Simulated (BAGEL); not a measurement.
**One shape, several levels: SiH3 (silyl radical)**

Aim: a comparison of 3 runs (CASPT2(7,7)/6-31G*, CASPT2(7,7)/cc-pVTZ, FCI/3-21G) of SiH3 (silyl radical). 

The results are computed with BAGEL 1.2.2.

## (1) Starting point

SiH3: 4 atoms, total charge 0, spin state doublet. SMILES: `[SiH3]`. The Si1–H3 distance was set to 1.883 Å, away from the relaxed value.

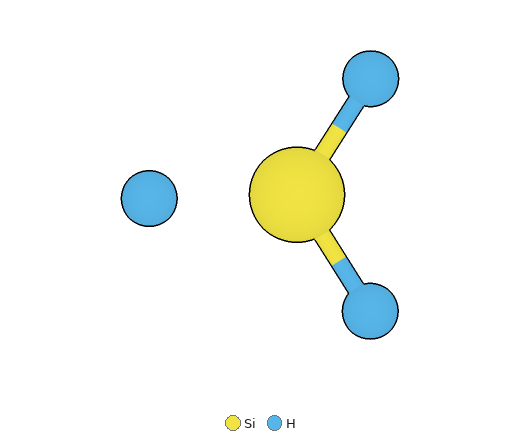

Viewed from a chosen angle; silicon yellow, hydrogen blue.

## (2) A single-point energy at CASPT2(7,7)/6-31G(d) (density fitting with qzvpp-jkfit, spherical functions) (run 1)

File calc.json:

```json
{ "bagel" : [

{
  "title" : "molecule",
  "basis" : "6-31gs.json",
  "df_basis" : "qzvpp-jkfit",
  "angstrom" : "true",
  "geometry" : [
    { "atom" : "Si", "xyz" : [    0.327028,    0.395949,   -0.162639 ] },
    { "atom" : "H", "xyz" : [    0.707578,    1.076629,    1.058091 ] },
    { "atom" : "H", "xyz" : [   -0.194960,   -1.401590,    0.043390 ] },
    { "atom" : "H", "xyz" : [   -0.478242,    1.173559,   -1.081489 ] }
  ]
},
{ "title" : "hf", "charge" : 1 },
{ "title" : "casscf", "nstate" : 1, "nact" : 7, "nclosed" : 5, "nspin" : 1, "maxiter" : 200, "natocc" : "true" },
{ "title" : "print", "file" : "orbitals.molden", "orbitals" : "true" },
{ "title" : "smith", "method" : "caspt2", "ms" : "true", "xms" : "true", "sssr" : "true", "shift" : 0.0, "ncore" : 5 }

]}
```

The basis set 6-31G* is read from a file made from the Basis Set Exchange's data (not shown).

Command:

```console
BAGEL_NUM_THREADS=1 BAGEL calc.json > calc.out
```

Output:

```text
* using 1 threads per process

  ===============================================================
  ===============================================================

  *** Geometry ***

  { "atom" : "Si", "xyz" : [      0.617993,      0.748235,     -0.307343 ] },
  { "atom" : "H", "xyz" : [      1.337129,      2.034534,      1.999502 ] },
  { "atom" : "H", "xyz" : [     -0.368421,     -2.648621,      0.081995 ] },
  { "atom" : "H", "xyz" : [     -0.903746,      2.217705,     -2.043718 ] },

  Number of auxiliary basis functions:      182

  Since a DF basis is specified, we compute 2- and 3-index integrals:
    o Being stored without compression. Storage requirement is 0.001 GB

  Number of basis functions:       24
  Number of electrons      :       17

[... 15 lines left out ...]
    * SCF iteration converged.
[... 1 line left out ...]
    * Permanent dipole moment:
[... 22 lines left out ...]
    * Second-order optimization converged. *
[... 11 lines left out ...]
     * ci vector, state   0, <S^2> = 0.7500
[... 8 lines left out ...]
  === SMITH program ===

    * freezing 5 orbitals

    * Approximate memory requirement for SMITH calulation per MPI process:
      o Storage requirement for T-amplitude, lambda, and residual is 0.00 GB
      o Storage requirement for MO integrals is 0.00 GB
    * Calculating and saving rdm4f

    * Zeroth order energy : state  0       -3.2698311367

    * CASPT2 iteration is performed using redundant basis

      ---- iteration ----

        0    -0.03780230     0.00888770      0.01
        1    -0.03855247     0.00133531      0.01
        2    -0.03858070     0.00023474      0.01
        3    -0.03858131     0.00003711      0.01
        4    -0.03858134     0.00000718      0.01
        5    -0.03858135     0.00000112      0.01
        6    -0.03858135     0.00000031      0.01

      -------------------

    * CASPT2 energy : state  0     -290.6555741422
        reference weight              0.9797800451

    * METHOD: SMITH                                0.25

  ===============================================================
```

Wall time 0.6 s (1 thread of AMD EPYC 9R45 (Zen 5), shared host).

## (3) A single-point energy at CASPT2(7,7)/cc-pVTZ (density fitting with qzvpp-jkfit) (run 2)

File caspt2.json:

```json
{ "bagel": [

{
  "title": "molecule",
  "basis": "cc-pvtz.json",
  "df_basis": "qzvpp-jkfit",
  "angstrom": true,
  "geometry": [
    { "atom": "Si", "xyz": [       0.327028,       0.395949,      -0.162639 ] },
    { "atom": "H", "xyz": [       0.707578,       1.076629,       1.058091 ] },
    { "atom": "H", "xyz": [      -0.194960,      -1.401590,       0.043390 ] },
    { "atom": "H", "xyz": [      -0.478242,       1.173559,      -1.081489 ] }
  ]
},

{ "title": "hf", "charge": 1 },

{ "title": "casscf", "nstate": 1, "nact": 7, "nclosed": 5, "nspin": 1, "maxiter": 200, "natocc": true },

{ "title": "print", "file": "orbitals.molden", "orbitals": true },

{ "title": "smith", "method": "caspt2", "ms": true, "xms": true, "sssr": true, "shift": 0.0, "ncore": 5 }

]}
```

The basis set cc-pVTZ is read from a file made from the Basis Set Exchange's data (not shown).

Command:

```console
BAGEL_NUM_THREADS=1 BAGEL caspt2.json > caspt2.out
```

Output:

```text
* using 1 threads per process

  ===============================================================
  ===============================================================

  *** Geometry ***

  { "atom" : "Si", "xyz" : [      0.617993,      0.748235,     -0.307343 ] },
  { "atom" : "H", "xyz" : [      1.337129,      2.034534,      1.999502 ] },
  { "atom" : "H", "xyz" : [     -0.368421,     -2.648621,      0.081995 ] },
  { "atom" : "H", "xyz" : [     -0.903746,      2.217705,     -2.043718 ] },

  Number of auxiliary basis functions:      182

  Since a DF basis is specified, we compute 2- and 3-index integrals:
    o Being stored without compression. Storage requirement is 0.008 GB

  Number of basis functions:       76
  Number of electrons      :       17

[... 15 lines left out ...]
    * SCF iteration converged.
[... 1 line left out ...]
    * Permanent dipole moment:
[... 22 lines left out ...]
    * Second-order optimization converged. *
[... 11 lines left out ...]
     * ci vector, state   0, <S^2> = 0.7500
[... 5 lines left out ...]
    * METHOD: PRINT                                0.01

  === SMITH program ===

    * freezing 5 orbitals

    * Approximate memory requirement for SMITH calulation per MPI process:
      o Storage requirement for T-amplitude, lambda, and residual is 0.00 GB
      o Storage requirement for MO integrals is 0.00 GB
    * Calculating and saving rdm4f

    * Zeroth order energy : state  0       -3.2765817319

    * CASPT2 iteration is performed using redundant basis

      ---- iteration ----

        0    -0.08235513     0.00532972      0.03
        1    -0.08346733     0.00085258      0.03
        2    -0.08351529     0.00014219      0.03
        3    -0.08351616     0.00002204      0.03
        4    -0.08351620     0.00000412      0.03
        5    -0.08351620     0.00000065      0.03

      -------------------

    * CASPT2 energy : state  0     -290.7349650653
        reference weight              0.9611718510

    * METHOD: SMITH                                0.38

  ===============================================================
```

It took 1.2 s on 1 thread of AMD EPYC 9R45 (Zen 5), shared host; peak memory 0.09 GiB.

## (4) A single-point energy at FCI/3-21G (density fitting with qzvpp-jkfit) (run 3)

File input.json:

```json
{ "bagel" : [

{
  "title" : "molecule",
  "basis" : "3-21g",
  "df_basis" : "qzvpp-jkfit",
  "angstrom" : true,
  "geometry" : [
    { "atom" : "Si", "xyz" : [    0.327028,    0.395949,   -0.162639 ] },
    { "atom" : "H", "xyz" : [    0.707578,    1.076629,    1.058091 ] },
    { "atom" : "H", "xyz" : [   -0.194960,   -1.401590,    0.043390 ] },
    { "atom" : "H", "xyz" : [   -0.478242,    1.173559,   -1.081489 ] }
  ]
},
{
  "title" : "hf",
  "charge" : 1
},
{
  "title" : "fci",
  "nstate" : 1,
  "ncore" : 5,
  "nspin" : 1
}

]}
```

Command:

```console
BAGEL_NUM_THREADS=1 BAGEL input.json > input.out
```

Output:

```text
* using 1 threads per process

  ===============================================================
  ===============================================================

  *** Geometry ***

  { "atom" : "Si", "xyz" : [      0.617993,      0.748235,     -0.307343 ] },
  { "atom" : "H", "xyz" : [      1.337129,      2.034534,      1.999502 ] },
  { "atom" : "H", "xyz" : [     -0.368421,     -2.648621,      0.081995 ] },
  { "atom" : "H", "xyz" : [     -0.903746,      2.217705,     -2.043718 ] },

  Number of auxiliary basis functions:      182

  Since a DF basis is specified, we compute 2- and 3-index integrals:
    o Being stored without compression. Storage requirement is 0.001 GB

  Number of basis functions:       19
  Number of electrons      :       17

[... 15 lines left out ...]
    * SCF iteration converged.
[... 1 line left out ...]
    * Permanent dipole moment:
[... 22 lines left out ...]
 Space is made up of 4 determinants.
  o forming links

     guess   0:   closed 111...........       open ...1..........

  === FCI iteration ===

      0  0      -289.02194745     6.06e-04      0.22
      1  0      -289.10909385     2.57e-04      0.20
      2  0      -289.12200040     8.95e-05      0.21
[... 13 lines of this table left out ...]
     16  0 *    -289.12361230     9.51e-11      0.19

     * ci vector, state   0, <S^2> = 0.7500
       222a..........    -0.9483240215
       22.a2.........    -0.1301683067
       22aab.........     0.0721677556
       a222..........    -0.0688465638
       2a2a....b.....    -0.0575744109
       22a2..........     0.0541174935
       2.2a..2.......    -0.0538365797
       22a.2.........    -0.0522768453

    * METHOD: FCI                                  3.63

  ===============================================================
```

Wall time 3.9 s (1 thread of AMD EPYC 9R45 (Zen 5), shared host); peak memory 0.27 GiB.

## (5) All runs side by side

```
run                                                                       level  SCF iteration cap  active rule  orbital optimisation  energy (Eh)  wall time
  1  CASPT2(7,7)/6-31G* (density fitting with qzvpp-jkfit, spherical functions)                200      valence                   yes  -290.655574      0.6 s
  2                      CASPT2(7,7)/cc-pVTZ (density fitting with qzvpp-jkfit)                200      valence                   yes  -290.734965      1.2 s
  3                                FCI/3-21G (density fitting with qzvpp-jkfit)                  –            –                     –  -289.123612      3.9 s
```

## (6) Results

| quantity | value |
| --- | --- |
| run 3: total energy | -289.12361 Eh |

All runs together took 5.8 s, the longest 3.9 s.
